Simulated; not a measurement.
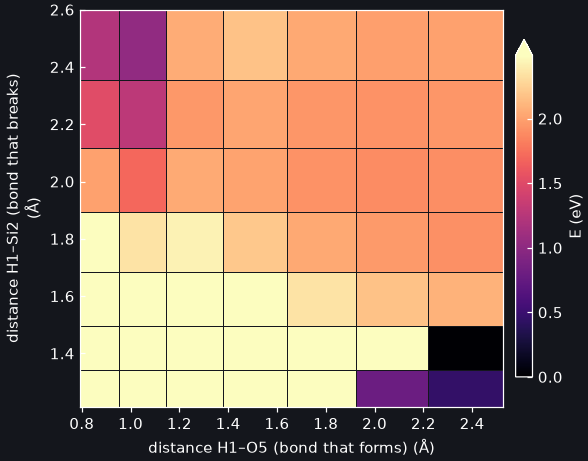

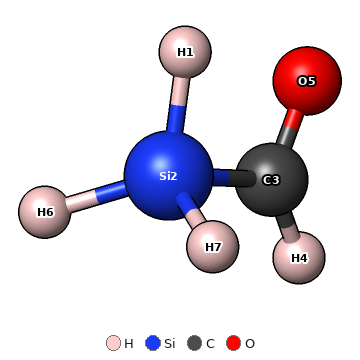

Energy landscape of the reacting system CH₄OSi (one molecule; an intramolecular 1,3-shift). First axis: distance H1–O5 (bond that forms). Second axis: distance H1–Si2 (bond that breaks). Relaxed at each point: all other coordinates. The scan uses a 7 × 7 grid. Points are written as (first, second). Energies: eV, counted from the lowest grid point. Energies and slopes of some neighbouring points disagree (a jump in structure or state, or too coarse a mesh). The reference is spin-restricted, so regions where a bond is pulled apart into radicals lie too high. These are results of an electronic-structure code, RKS wB97M-V/def2-SVP, not measurements.

Drawn: one coloured cell a grid point, one colour for all values above the top of the scale. The second picture is the structure at the lowest point.

**Describe this landscape.**

The lowest grid point is at (2.373 Å, 1.406 Å). It lies at the edge of the scanned range, so the true minimum may lie outside. Some other grid points that lie below all their computed neighbours, which need not make them true minima: (2.067 Å, 2.001 Å) (1.90 eV higher). The energy also falls towards the edge at (1.033 Å, 2.478 Å) (1.03 eV above the lowest), where a further well may lie outside the range. The highest grid point, (0.873 Å, 1.278 Å), lies 6.90 eV above the lowest.

The whole map (49 points run) took 36 min on 1 thread of Arm Neoverse V1, with other jobs on the host.
